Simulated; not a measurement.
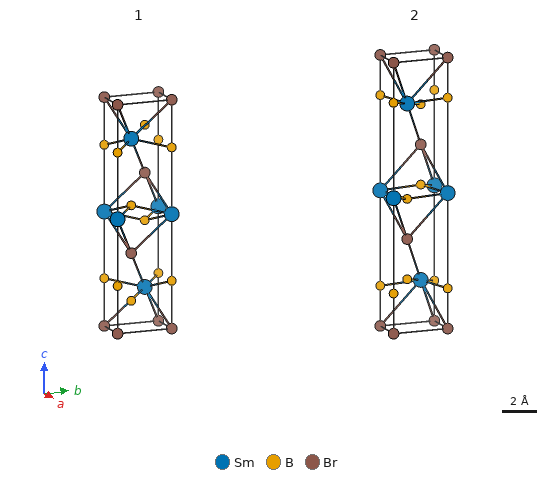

Two geometries of a crystal of SmB2Br (a generated structure, set up in R-3m) (coarse preliminary run), drawn at one scale. One is the start of a relaxation, the other its converged end. Style: ball-and-stick. Shown: the conventional cell (3 times the calculation's cell), slightly off an axis. Lengths and directions refer to the drawn axes.

Computed with DFT PBE, scalar-relativistic, plane waves, PAW; 4f electrons in the core of a trivalent norm-conserving potential. Settings: plane-wave cutoff 690 eV; k-point mesh 6 × 6 × 6; occupations gaussian; smearing width 0.1 eV; no spin polarisation; cell and atoms relaxed; force threshold 0.04 eV/Å; at most 70 steps.

Which geometry has the lower energy?

Answer. Structure 2 is the relaxed one. The largest moves relative to the cell, 1.00 Å, are those of B atoms. Br and Sm stay in place. The volume changes by +18.2 %, with a = b 4.328 → 4.324 Å (−0.1 %), c 13.937 → 16.507 Å (+18.4 %). Near-neighbour distances that change, for instance: B–Br 2.907 → 2.446 Å, Br–Sm 3.412 → 3.715 Å, B–Sm 2.566 → 2.515 Å. Bond angles that change, for instance: Sm–Br–Sm 101.3° → 108.8°, Sm–Br–Sm 78.7° → 71.2°, Sm–B–Sm 115.0° → 118.6°. The space group stays R-3m (No. 166). After 6 accepted moves (7 points after the start) the energy has fallen by 0.942 eV per cell of the calculation. Largest force component: 0.76 eV/Å at the start, 0.0025 eV/Å at the end. Pressure: 3.25 GPa at the start and 0.03 GPa at the end. The SCF was repeated once at an unchanged geometry on a basis and grid sized afresh for the cell, which shifted the energy by 9.4 meV per cell of the calculation at most. Cost: 2 min on 1 thread of AMD EPYC (Zen 3), on a shared host, peak memory 0.51 GiB.
